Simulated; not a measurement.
# PtS₂: crystal structure

PtS₂, tetragonal, space group P4₂/mnm (No. 136), with a = 5.451 Å and c = 3.821 Å. This is the relaxed structure, by PBE.

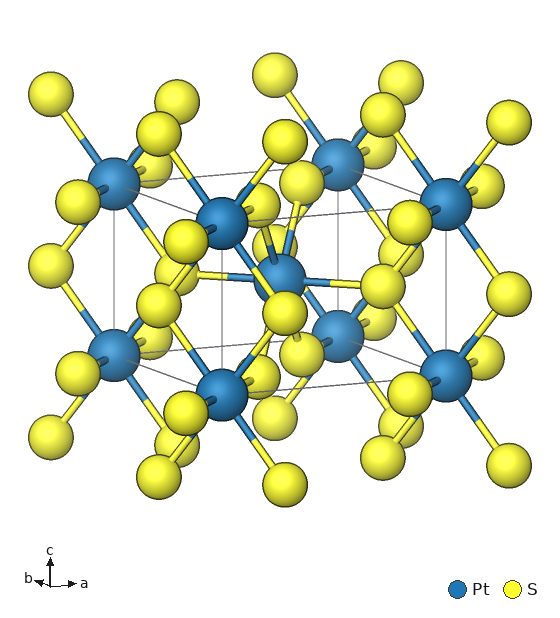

Thin lines mark the conventional cell. Atoms beyond the cell are drawn where they complete the neighbours of those inside.

**By how many S atoms is Pt surrounded, and in which shape?** Six S, at the corners of a distorted octahedron, 2.39–2.41 Å away.

**And seen from S: to which atoms is it bound?** To three Pt.

**Which formula do these two numbers give?** Each Pt has 6 bonds to S and each S has 3 to Pt, so there are 6/3 = 2 S for each Pt: PtS₂.

The structure was constructed for the calculation and doesn't come from an experiment.

Measured cost: 3.9 s on 8 threads of Arm Neoverse V2, shared host (cell relaxation, PBE, PtS2, 6 atoms, k-mesh 6×6×8, cutoff 420 eV).
